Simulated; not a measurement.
# Run report: CH$_{5}$GaO, molecular dynamics (part 1 of 4)

The run: molecular dynamics of CH$_{5}$GaO. Method and program: RKS PBE0/def2-SVP.

It belongs to a series of runs on one base structure; here: dynamics from the last frame of an earlier run. Figures and captions count atoms from 1; the log counts them from 0 in places.

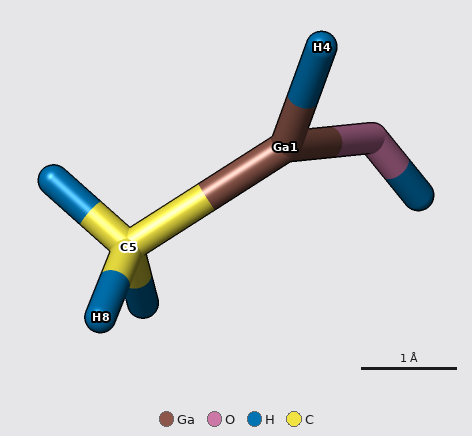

**Figure 1.** The starting structure (stick view, seen at a tilt; atoms are numbered from 1 in the order of the input). Sticks mark near contacts. Bond lengths as drawn: C–Ga 1.96 Å, C–H 1.07 to 1.15 Å, Ga–H 1.55 Å, Ga–O 1.77 Å and H–O 0.96 Å.

Input
```yaml
crystal:
  periodic: [false, false, false]
  atoms:
    - { symbol: Ga, position_ang: [0.00627, -0.019265, -0.062121] }
    - { symbol: O, position_ang: [-0.084969, -0.09894, 1.704627] }
    - { symbol: H, position_ang: [-0.399972, 0.459833, 2.420234] }
    - { symbol: H, position_ang: [1.396096, -0.342396, -0.674231] }
    - { symbol: C, position_ang: [-1.724084, -0.030268, -0.980834] }
    - { symbol: H, position_ang: [-1.903079, -1.045329, -1.257468] }
    - { symbol: H, position_ang: [-2.44629, 0.221117, -0.122699] }
    - { symbol: H, position_ang: [-1.987018, 0.649783, -1.799849] }
basis:
  gaussian: { orbitals: def2-SVP }
hamiltonian:
  xc: pbe0
md:
  timestep: 0.25
  n_steps: 166
  ensemble: nve
  temperature: 300.0
  initial_velocities: maxwell_boltzmann
  seed: 8650
  masses: [{ species: H, mass: 3.016 }]
```

Machine: 2 threads of Intel Xeon @ 2.50GHz (Skylake/Cascade Lake), 12 GiB of memory available, shared host.

Run as:
```bash
dft run input.yaml --threads 2 --pin off --max-ram 3072MiB --backend cpu --events-out ev --progress --plain --runs-dir out
```

What the program printed
```
Engine: dft, x86_64-unknown-linux-gnu
Functional definition: PBE0
  parameter a = 0.25
  parameter kappa = 0.804
  parameter beta = 0.06672455060314922
  exchange = (1 - a)*pbe_x(kappa = kappa, mu = beta*pi^2/3) + a*exact_x
  correlation = pbe_c(beta = beta)
916 factors; integrals over basis functions are off by at most 3.3e-4 eV
mean field evaluation 1: about -55515.3201 eV, gradient 6.8e1 eV
mean field evaluation 2: about -55496.2430 eV, gradient 1.2e2 eV
mean field evaluation 4: about -55524.1846 eV, gradient 5.9e0 eV
mean field evaluation 8: about -55524.2779 eV, gradient 6.7e-2 eV
mean field -55524.27794261 eV, -2040.4795786837 hartree, gradient 4.9e-5 eV, S^2 0.000000; 0 other end points of the search recorded, 0 dependent functions left out
the calculation of the forces begins
reference -55524.27797066 eV, -2040.4795797144 hartree; 25, 25 occupied and 60, 60 virtual orbitals, 916 factors
md step     0: t =     0.00 fs  T =   300.0 K  F+E_penalty+E_count = -55524.27794261 eV  E_kin = 0.232668 eV  conserved = -55524.04527462 eV  (24 SCF iters)
these checks for a lower state are left out or cut short: starts, cluster_reference, orbital_swaps, neighbouring_geometries, increment
916 factors; integrals over basis functions are off by at most 3.3e-4 eV
mean field evaluation 16: about -55524.2786 eV, gradient 2.7e-1 eV
mean field -55524.27871325 eV, -2040.4796070039 hartree, gradient 2.0e-5 eV, S^2 0.000000; 0 other end points of the search recorded, 0 dependent functions left out
the calculation of the forces begins
reference -55524.27874131 eV, -2040.4796080352 hartree; 25, 25 occupied and 60, 60 virtual orbitals, 916 factors
md step     1: t =     0.25 fs  T =   301.0 K  F+E_penalty+E_count = -55524.27871325 eV  E_kin = 0.233441 eV  conserved = -55524.04527175 eV  (24 SCF iters)
[... from here on the SCF iterations and repeated set-up lines of each step are left out, up to the last step ...]
md step     2: t =     0.50 fs  T =   302.6 K  F+E_penalty+E_count = -55524.27995169 eV  E_kin = 0.234682 eV  conserved = -55524.04527017 eV  (23 SCF iters)
md step     3: t =     0.75 fs  T =   304.8 K  F+E_penalty+E_count = -55524.28168206 eV  E_kin = 0.236412 eV  conserved = -55524.04527010 eV  (23 SCF iters)
md step     4: t =     1.00 fs  T =   307.7 K  F+E_penalty+E_count = -55524.28390478 eV  E_kin = 0.238633 eV  conserved = -55524.04527177 eV  (23 SCF iters)
md step     5: t =     1.25 fs  T =   311.2 K  F+E_penalty+E_count = -55524.28659349 eV  E_kin = 0.241318 eV  conserved = -55524.04527526 eV  (23 SCF iters)
md step     6: t =     1.50 fs  T =   315.1 K  F+E_penalty+E_count = -55524.28969362 eV  E_kin = 0.244413 eV  conserved = -55524.04528055 eV  (23 SCF iters)
md step     7: t =     1.75 fs  T =   319.6 K  F+E_penalty+E_count = -55524.29312268 eV  E_kin = 0.247835 eV  conserved = -55524.04528749 eV  (23 SCF iters)
md step     8: t =     2.00 fs  T =   324.3 K  F+E_penalty+E_count = -55524.29677261 eV  E_kin = 0.251477 eV  conserved = -55524.04529593 eV  (23 SCF iters)
md step     9: t =     2.25 fs  T =   329.1 K  F+E_penalty+E_count = -55524.30051337 eV  E_kin = 0.255208 eV  conserved = -55524.04530535 eV  (23 SCF iters)
md step    10: t =     2.50 fs  T =   333.8 K  F+E_penalty+E_count = -55524.30419877 eV  E_kin = 0.258883 eV  conserved = -55524.04531539 eV  (23 SCF iters)
md step    11: t =     2.75 fs  T =   338.3 K  F+E_penalty+E_count = -55524.30767307 eV  E_kin = 0.262347 eV  conserved = -55524.04532573 eV  (23 SCF iters)
md step    12: t =     3.00 fs  T =   342.3 K  F+E_penalty+E_count = -55524.31077786 eV  E_kin = 0.265442 eV  conserved = -55524.04533557 eV  (23 SCF iters)
md step    13: t =     3.25 fs  T =   345.6 K  F+E_penalty+E_count = -55524.31336087 eV  E_kin = 0.268016 eV  conserved = -55524.04534459 eV  (23 SCF iters)
md step    14: t =     3.50 fs  T =   348.0 K  F+E_penalty+E_count = -55524.31528305 eV  E_kin = 0.269931 eV  conserved = -55524.04535223 eV  (23 SCF iters)
md step    15: t =     3.75 fs  T =   349.5 K  F+E_penalty+E_count = -55524.31642634 eV  E_kin = 0.271068 eV  conserved = -55524.04535813 eV  (23 SCF iters)
md step    16: t =     4.00 fs  T =   349.9 K  F+E_penalty+E_count = -55524.31670003 eV  E_kin = 0.271338 eV  conserved = -55524.04536194 eV  (24 SCF iters)
md step    17: t =     4.25 fs  T =   349.0 K  F+E_penalty+E_count = -55524.31604601 eV  E_kin = 0.270683 eV  conserved = -55524.04536342 eV  (24 SCF iters)
md step    18: t =     4.50 fs  T =   346.9 K  F+E_penalty+E_count = -55524.31444253 eV  E_kin = 0.269080 eV  conserved = -55524.04536246 eV  (23 SCF iters)
md step    19: t =     4.75 fs  T =   343.7 K  F+E_penalty+E_count = -55524.31190618 eV  E_kin = 0.266547 eV  conserved = -55524.04535903 eV  (23 SCF iters)
md step    20: t =     5.00 fs  T =   339.3 K  F+E_penalty+E_count = -55524.30849149 eV  E_kin = 0.263139 eV  conserved = -55524.04535289 eV  (26 SCF iters)
md step    21: t =     5.25 fs  T =   333.9 K  F+E_penalty+E_count = -55524.30429065 eV  E_kin = 0.258946 eV  conserved = -55524.04534505 eV  (23 SCF iters)
md step    22: t =     5.50 fs  T =   327.6 K  F+E_penalty+E_count = -55524.29942739 eV  E_kin = 0.254092 eV  conserved = -55524.04533547 eV  (24 SCF iters)
md step    23: t =     5.75 fs  T =   320.7 K  F+E_penalty+E_count = -55524.29405301 eV  E_kin = 0.248729 eV  conserved = -55524.04532450 eV  (24 SCF iters)
md step    24: t =     6.00 fs  T =   313.4 K  F+E_penalty+E_count = -55524.28833948 eV  E_kin = 0.243027 eV  conserved = -55524.04531282 eV  (24 SCF iters)
md step    25: t =     6.25 fs  T =   305.8 K  F+E_penalty+E_count = -55524.28247111 eV  E_kin = 0.237170 eV  conserved = -55524.04530087 eV  (23 SCF iters)
md step    26: t =     6.50 fs  T =   298.3 K  F+E_penalty+E_count = -55524.27663649 eV  E_kin = 0.231347 eV  conserved = -55524.04528919 eV  (23 SCF iters)
md step    27: t =     6.75 fs  T =   291.1 K  F+E_penalty+E_count = -55524.27101998 eV  E_kin = 0.225742 eV  conserved = -55524.04527830 eV  (23 SCF iters)
md step    28: t =     7.00 fs  T =   284.3 K  F+E_penalty+E_count = -55524.26579369 eV  E_kin = 0.220525 eV  conserved = -55524.04526864 eV  (23 SCF iters)
md step    29: t =     7.25 fs  T =   278.3 K  F+E_penalty+E_count = -55524.26111037 eV  E_kin = 0.215850 eV  conserved = -55524.04526059 eV  (23 SCF iters)
md step    30: t =     7.50 fs  T =   273.1 K  F+E_penalty+E_count = -55524.25709749 eV  E_kin = 0.211843 eV  conserved = -55524.04525442 eV  (23 SCF iters)
md step    31: t =     7.75 fs  T =   269.0 K  F+E_penalty+E_count = -55524.25385278 eV  E_kin = 0.208603 eV  conserved = -55524.04525021 eV  (23 SCF iters)
md step    32: t =     8.00 fs  T =   265.9 K  F+E_penalty+E_count = -55524.25144167 eV  E_kin = 0.206193 eV  conserved = -55524.04524821 eV  (23 SCF iters)
md step    33: t =     8.25 fs  T =   263.9 K  F+E_penalty+E_count = -55524.24989557 eV  E_kin = 0.204647 eV  conserved = -55524.04524832 eV  (23 SCF iters)
md step    34: t =     8.50 fs  T =   263.0 K  F+E_penalty+E_count = -55524.24921234 eV  E_kin = 0.203962 eV  conserved = -55524.04525040 eV  (23 SCF iters)
md step    35: t =     8.75 fs  T =   263.2 K  F+E_penalty+E_count = -55524.24935779 eV  E_kin = 0.204103 eV  conserved = -55524.04525431 eV  (23 SCF iters)
md step    36: t =     9.00 fs  T =   264.3 K  F+E_penalty+E_count = -55524.25026816 eV  E_kin = 0.205008 eV  conserved = -55524.04525982 eV  (23 SCF iters)
md step    37: t =     9.25 fs  T =   266.4 K  F+E_penalty+E_count = -55524.25185348 eV  E_kin = 0.206587 eV  conserved = -55524.04526662 eV  (23 SCF iters)
md step    38: t =     9.50 fs  T =   269.1 K  F+E_penalty+E_count = -55524.25400184 eV  E_kin = 0.208727 eV  conserved = -55524.04527454 eV  (24 SCF iters)
md step    39: t =     9.75 fs  T =   272.4 K  F+E_penalty+E_count = -55524.25658351 eV  E_kin = 0.211300 eV  conserved = -55524.04528323 eV  (23 SCF iters)
md step    40: t =    10.00 fs  T =   276.1 K  F+E_penalty+E_count = -55524.25945597 eV  E_kin = 0.214164 eV  conserved = -55524.04529238 eV  (24 SCF iters)
md step    41: t =    10.25 fs  T =   280.0 K  F+E_penalty+E_count = -55524.26246874 eV  E_kin = 0.217167 eV  conserved = -55524.04530155 eV  (24 SCF iters)
md step    42: t =    10.50 fs  T =   283.9 K  F+E_penalty+E_count = -55524.26546910 eV  E_kin = 0.220158 eV  conserved = -55524.04531083 eV  (23 SCF iters)
md step    43: t =    10.75 fs  T =   287.5 K  F+E_penalty+E_count = -55524.26830581 eV  E_kin = 0.222986 eV  conserved = -55524.04531950 eV  (26 SCF iters)
md step    44: t =    11.00 fs  T =   290.8 K  F+E_penalty+E_count = -55524.27083536 eV  E_kin = 0.225508 eV  conserved = -55524.04532743 eV  (23 SCF iters)
md step    45: t =    11.25 fs  T =   293.5 K  F+E_penalty+E_count = -55524.27292590 eV  E_kin = 0.227592 eV  conserved = -55524.04533439 eV  (23 SCF iters)
md step    46: t =    11.50 fs  T =   295.4 K  F+E_penalty+E_count = -55524.27446147 eV  E_kin = 0.229121 eV  conserved = -55524.04534014 eV  (24 SCF iters)
md step    47: t =    11.75 fs  T =   296.6 K  F+E_penalty+E_count = -55524.27534566 eV  E_kin = 0.230001 eV  conserved = -55524.04534452 eV  (24 SCF iters)
md step    48: t =    12.00 fs  T =   296.8 K  F+E_penalty+E_count = -55524.27550450 eV  E_kin = 0.230157 eV  conserved = -55524.04534749 eV  (23 SCF iters)
md step    49: t =    12.25 fs  T =   296.0 K  F+E_penalty+E_count = -55524.27488832 eV  E_kin = 0.229539 eV  conserved = -55524.04534882 eV  (24 SCF iters)
md step    50: t =    12.50 fs  T =   294.1 K  F+E_penalty+E_count = -55524.27347344 eV  E_kin = 0.228125 eV  conserved = -55524.04534856 eV  (23 SCF iters)
md step    51: t =    12.75 fs  T =   291.3 K  F+E_penalty+E_count = -55524.27126240 eV  E_kin = 0.225916 eV  conserved = -55524.04534674 eV  (24 SCF iters)
md step    52: t =    13.00 fs  T =   287.5 K  F+E_penalty+E_count = -55524.26828370 eV  E_kin = 0.222940 eV  conserved = -55524.04534342 eV  (23 SCF iters)
md step    53: t =    13.25 fs  T =   282.7 K  F+E_penalty+E_count = -55524.26459082 eV  E_kin = 0.219252 eV  conserved = -55524.04533870 eV  (23 SCF iters)
md step    54: t =    13.50 fs  T =   277.1 K  F+E_penalty+E_count = -55524.26026068 eV  E_kin = 0.214928 eV  conserved = -55524.04533270 eV  (23 SCF iters)
md step    55: t =    13.75 fs  T =   270.9 K  F+E_penalty+E_count = -55524.25539154 eV  E_kin = 0.210066 eV  conserved = -55524.04532558 eV  (23 SCF iters)
md step    56: t =    14.00 fs  T =   264.0 K  F+E_penalty+E_count = -55524.25010051 eV  E_kin = 0.204783 eV  conserved = -55524.04531749 eV  (24 SCF iters)
md step    57: t =    14.25 fs  T =   256.9 K  F+E_penalty+E_count = -55524.24452078 eV  E_kin = 0.199212 eV  conserved = -55524.04530862 eV  (23 SCF iters)
md step    58: t =    14.50 fs  T =   249.5 K  F+E_penalty+E_count = -55524.23879849 eV  E_kin = 0.193499 eV  conserved = -55524.04529916 eV  (23 SCF iters)
md step    59: t =    14.75 fs  T =   242.1 K  F+E_penalty+E_count = -55524.23308940 eV  E_kin = 0.187800 eV  conserved = -55524.04528934 eV  (24 SCF iters)
md step    60: t =    15.00 fs  T =   235.0 K  F+E_penalty+E_count = -55524.22755523 eV  E_kin = 0.182276 eV  conserved = -55524.04527937 eV  (24 SCF iters)
md step    61: t =    15.25 fs  T =   228.3 K  F+E_penalty+E_count = -55524.22235983 eV  E_kin = 0.177090 eV  conserved = -55524.04526953 eV  (24 SCF iters)
md step    62: t =    15.50 fs  T =   222.3 K  F+E_penalty+E_count = -55524.21766486 eV  E_kin = 0.172405 eV  conserved = -55524.04526006 eV  (25 SCF iters)
md step    63: t =    15.75 fs  T =   217.1 K  F+E_penalty+E_count = -55524.21362547 eV  E_kin = 0.168374 eV  conserved = -55524.04525126 eV  (24 SCF iters)
md step    64: t =    16.00 fs  T =   212.9 K  F+E_penalty+E_count = -55524.21038548 eV  E_kin = 0.165142 eV  conserved = -55524.04524342 eV  (25 SCF iters)
md step    65: t =    16.25 fs  T =   210.0 K  F+E_penalty+E_count = -55524.20807257 eV  E_kin = 0.162836 eV  conserved = -55524.04523686 eV  (26 SCF iters)
md step    66: t =    16.50 fs  T =   208.3 K  F+E_penalty+E_count = -55524.20679336 eV  E_kin = 0.161561 eV  conserved = -55524.04523187 eV  (24 SCF iters)
md step    67: t =    16.75 fs  T =   208.1 K  F+E_penalty+E_count = -55524.20662861 eV  E_kin = 0.161400 eV  conserved = -55524.04522873 eV  (24 SCF iters)
md step    68: t =    17.00 fs  T =   209.4 K  F+E_penalty+E_count = -55524.20762890 eV  E_kin = 0.162401 eV  conserved = -55524.04522769 eV  (24 SCF iters)
md step    69: t =    17.25 fs  T =   212.2 K  F+E_penalty+E_count = -55524.20981091 eV  E_kin = 0.164582 eV  conserved = -55524.04522899 eV  (25 SCF iters)
md step    70: t =    17.50 fs  T =   216.5 K  F+E_penalty+E_count = -55524.21315434 eV  E_kin = 0.167922 eV  conserved = -55524.04523261 eV  (24 SCF iters)
md step    71: t =    17.75 fs  T =   222.2 K  F+E_penalty+E_count = -55524.21760077 eV  E_kin = 0.172362 eV  conserved = -55524.04523864 eV  (24 SCF iters)
md step    72: t =    18.00 fs  T =   229.3 K  F+E_penalty+E_count = -55524.22305307 eV  E_kin = 0.177806 eV  conserved = -55524.04524687 eV  (24 SCF iters)
md step    73: t =    18.25 fs  T =   237.4 K  F+E_penalty+E_count = -55524.22937754 eV  E_kin = 0.184120 eV  conserved = -55524.04525734 eV  (24 SCF iters)
md step    74: t =    18.50 fs  T =   246.5 K  F+E_penalty+E_count = -55524.23640650 eV  E_kin = 0.191137 eV  conserved = -55524.04526962 eV  (24 SCF iters)
md step    75: t =    18.75 fs  T =   256.2 K  F+E_penalty+E_count = -55524.24394387 eV  E_kin = 0.198661 eV  conserved = -55524.04528327 eV  (24 SCF iters)
md step    76: t =    19.00 fs  T =   266.2 K  F+E_penalty+E_count = -55524.25177190 eV  E_kin = 0.206474 eV  conserved = -55524.04529775 eV  (24 SCF iters)
md step    77: t =    19.25 fs  T =   276.4 K  F+E_penalty+E_count = -55524.25965960 eV  E_kin = 0.214347 eV  conserved = -55524.04531251 eV  (23 SCF iters)
md step    78: t =    19.50 fs  T =   286.3 K  F+E_penalty+E_count = -55524.26737213 eV  E_kin = 0.222045 eV  conserved = -55524.04532688 eV  (23 SCF iters)
md step    79: t =    19.75 fs  T =   295.7 K  F+E_penalty+E_count = -55524.27468120 eV  E_kin = 0.229341 eV  conserved = -55524.04534017 eV  (23 SCF iters)
md step    80: t =    20.00 fs  T =   304.3 K  F+E_penalty+E_count = -55524.28137566 eV  E_kin = 0.236024 eV  conserved = -55524.04535173 eV  (23 SCF iters)
md step    81: t =    20.25 fs  T =   311.9 K  F+E_penalty+E_count = -55524.28727178 eV  E_kin = 0.241911 eV  conserved = -55524.04536097 eV  (23 SCF iters)
md step    82: t =    20.50 fs  T =   318.3 K  F+E_penalty+E_count = -55524.29222271 eV  E_kin = 0.246855 eV  conserved = -55524.04536736 eV  (24 SCF iters)
md step    83: t =    20.75 fs  T =   323.3 K  F+E_penalty+E_count = -55524.29612657 eV  E_kin = 0.250756 eV  conserved = -55524.04537060 eV  (23 SCF iters)
md step    84: t =    21.00 fs  T =   326.9 K  F+E_penalty+E_count = -55524.29893218 eV  E_kin = 0.253562 eV  conserved = -55524.04537028 eV  (23 SCF iters)
md step    85: t =    21.25 fs  T =   329.2 K  F+E_penalty+E_count = -55524.30064314 eV  E_kin = 0.255277 eV  conserved = -55524.04536645 eV  (24 SCF iters)
md step    86: t =    21.50 fs  T =   330.0 K  F+E_penalty+E_count = -55524.30131837 eV  E_kin = 0.255959 eV  conserved = -55524.04535922 eV  (23 SCF iters)
md step    87: t =    21.75 fs  T =   329.7 K  F+E_penalty+E_count = -55524.30106997 eV  E_kin = 0.255721 eV  conserved = -55524.04534894 eV  (26 SCF iters)
md step    88: t =    22.00 fs  T =   328.4 K  F+E_penalty+E_count = -55524.30005806 eV  E_kin = 0.254722 eV  conserved = -55524.04533611 eV  (23 SCF iters)
md step    89: t =    22.25 fs  T =   326.4 K  F+E_penalty+E_count = -55524.29848276 eV  E_kin = 0.253161 eV  conserved = -55524.04532141 eV  (23 SCF iters)
md step    90: t =    22.50 fs  T =   324.0 K  F+E_penalty+E_count = -55524.29657357 eV  E_kin = 0.251268 eV  conserved = -55524.04530564 eV  (23 SCF iters)
md step    91: t =    22.75 fs  T =   321.4 K  F+E_penalty+E_count = -55524.29457693 eV  E_kin = 0.249287 eV  conserved = -55524.04528969 eV  (23 SCF iters)
md step    92: t =    23.00 fs  T =   319.1 K  F+E_penalty+E_count = -55524.29274247 eV  E_kin = 0.247468 eV  conserved = -55524.04527446 eV  (23 SCF iters)
md step    93: t =    23.25 fs  T =   317.3 K  F+E_penalty+E_count = -55524.29130897 eV  E_kin = 0.246048 eV  conserved = -55524.04526082 eV  (24 SCF iters)
md step    94: t =    23.50 fs  T =   316.2 K  F+E_penalty+E_count = -55524.29049092 eV  E_kin = 0.245241 eV  conserved = -55524.04524953 eV  (23 SCF iters)
md step    95: t =    23.75 fs  T =   316.2 K  F+E_penalty+E_count = -55524.29046647 eV  E_kin = 0.245225 eV  conserved = -55524.04524123 eV  (24 SCF iters)
md step    96: t =    24.00 fs  T =   317.4 K  F+E_penalty+E_count = -55524.29136778 eV  E_kin = 0.246131 eV  conserved = -55524.04523631 eV  (23 SCF iters)
md step    97: t =    24.25 fs  T =   319.8 K  F+E_penalty+E_count = -55524.29327441 eV  E_kin = 0.248039 eV  conserved = -55524.04523498 eV  (23 SCF iters)
```

The PBE0/def2-SVP dynamics run behind this (8 atoms in its input) took 5.7 min of wall time on 2 threads of Intel Xeon Platinum 8259CL (Skylake/Cascade Lake). The machine was shared with other jobs. The program was a development build.
